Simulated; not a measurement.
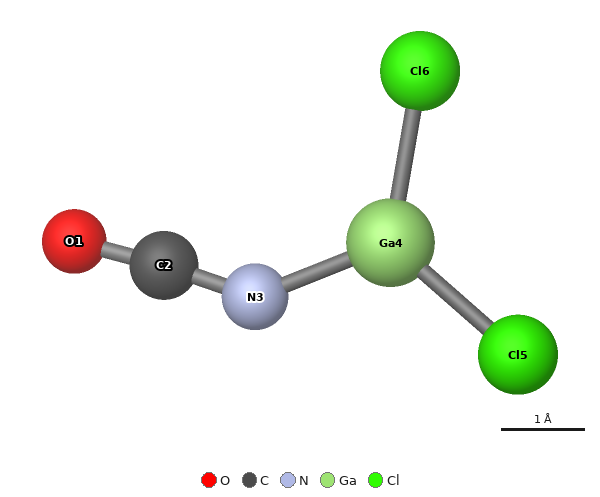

Figure 1. The input geometry (ball-and-stick view, seen at a tilt; atoms are numbered from 1 in the order of the input). Sticks mark near contacts.

## CCl₂GaNO: single-point calculation

The run: single-point calculation of CCl₂GaNO, SMILES O=C=[N][Ga]([Cl])[Cl]. Method and program: RKS wB97M-V-d4/STO-3G.

The geometry comes from this level: PBE0-D4/def2-TZVP.

Input file:
```yaml
crystal:
  periodic: [false, false, false]
  atoms:
    - {symbol: O, position_ang: [-0.747364, 1.507629, 2.307311]}
    - {symbol: C, position_ang: [-0.635835, 0.720854, 1.460078]}
    - {symbol: N, position_ang: [-0.579625, -0.138440, 0.617481]}
    - {symbol: Ga, position_ang: [0.326229, -0.550296, -0.894670]}
    - {symbol: Cl, position_ang: [-0.151682, -2.338582, -1.898716]}
    - {symbol: Cl, position_ang: [1.830378, 0.734835, -1.637483]}
basis:
  gaussian: {orbitals: STO-3G, final_grid: {core_spheres: 5, valence_spheres: 4, degree: 11}}
hamiltonian: {xc: {name: wB97M-V}, dispersion: d4}
```

Run on 4 threads of Arm Neoverse V2, 23 GiB of memory available, shared host.

Launched with:
```bash
dft run in.yaml --threads 4 --pin off --events-out ev --progress --plain --max-ram 10444MiB
```

The program's output:
```
Error: invalid value for `hamiltonian.dispersion`: no damping is tabulated for this functional; type it, or the functional that lends it
```

Outcome:

| quantity | value |
| --- | --- |
| outcome | refused by the program |

What went wrong:

The input was spoiled on purpose: damping. The program refused the input: “invalid value for `hamiltonian.dispersion`: no damping is tabulated for this functional; type it, or the functional that lends it”

Timing: the run behind this (6 atoms in its input) lasted 0.05 s of wall time on 4 threads of Arm Neoverse V2. The machine was shared, and the program was a development build.
